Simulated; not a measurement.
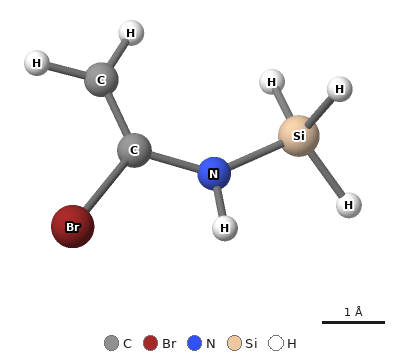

Starting structure of C$_{2}$H$_{6}$BrNSi (coarse preliminary run). A ball-and-stick model, seen at a tilt.

The start comes from a force field.

These are results of RKS PBE-D4/def2-SVP, not measurements.

Input
```yaml
crystal:
  periodic: [false, false, false]
  atoms:
    - {symbol: C, position_ang: [-0.003400, 1.420700, 1.095600]}
    - {symbol: C, position_ang: [-0.230800, 0.135900, 1.116000]}
    - {symbol: Br, position_ang: [-0.593800, -0.694100, 2.757800]}
    - {symbol: N, position_ang: [-0.125300, -0.722600, 0.054700]}
    - {symbol: Si, position_ang: [0.213300, -0.665100, -1.581100]}
    - {symbol: H, position_ang: [0.134300, 2.012600, 0.156800]}
    - {symbol: H, position_ang: [-0.070000, 2.067800, 1.990800]}
    - {symbol: H, position_ang: [-0.239100, -1.672400, 0.382600]}
    - {symbol: H, position_ang: [-0.258800, 0.641900, -2.090000]}
    - {symbol: H, position_ang: [-0.433400, -1.806400, -2.210200]}
    - {symbol: H, position_ang: [1.672200, -0.775300, -1.652300]}
basis:
  gaussian: {orbitals: def2-SVP}
hamiltonian: {xc: pbe, dispersion: d4}
relax: {f_tol: 0.03, max_steps: 200}
```

Command:
```bash
dft run in.yaml --threads 4 --pin off --events-out ev --progress --plain --max-ram 10444MiB
```

> Where does the relaxation end?

H8 moves most after the best rigid fit: 0.64 Å. Largest moves by element: H 0.64 Å, N 0.26 Å, Br 0.17 Å, C 0.12 Å, Si 0.10 Å. Near-neighbour distances that change, for instance: N4–Si5 1.671 → 1.769 Å, C2–Br3 1.875 → 1.926 Å, C1–C2 1.305 → 1.351 Å, Si5–H10 1.455 → 1.500 Å. Among the angles between lasting bonds that change: C2–N4–Si5 138.8° → 124.5°, Si5–N4–H8 111.9° → 119.9°, H6–C1–H7 112.1° → 118.5°. Among other motions, groups turn about N4–Si5 by about 40°, C2–N4 by about 20°. Over 15 geometry steps the energy falls by 12.3 kcal/mol. Largest force component: 4 eV/Å at the start, 0.026 eV/Å at the end. The forces were under the threshold at step 7 (counted from 0), but the run went on from there. Cost: 27 s on 4 threads of Arm Neoverse V1, with other jobs on the host.

Final geometry:

```xyz
11

C     0.0931    1.3913    1.0372
C    -0.2248    0.0824    1.1458
Br   -0.4888   -0.6908    2.8902
N    -0.3480   -0.8371    0.1206
Si    0.2430   -0.5855   -1.5274
H     0.1753    1.8588    0.0422
H     0.2757    2.0106    1.9223
H    -0.8776   -1.6801    0.3484
H    -0.5076    0.4975   -2.2579
H     0.0296   -1.8989   -2.2208
H     1.6953   -0.2053   -1.4799
```

The end point in the same view:

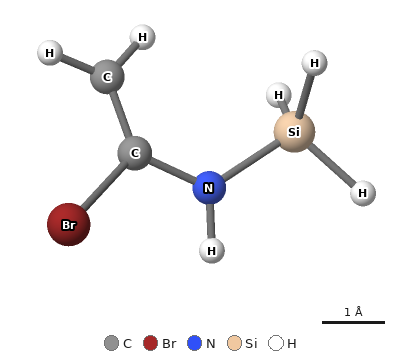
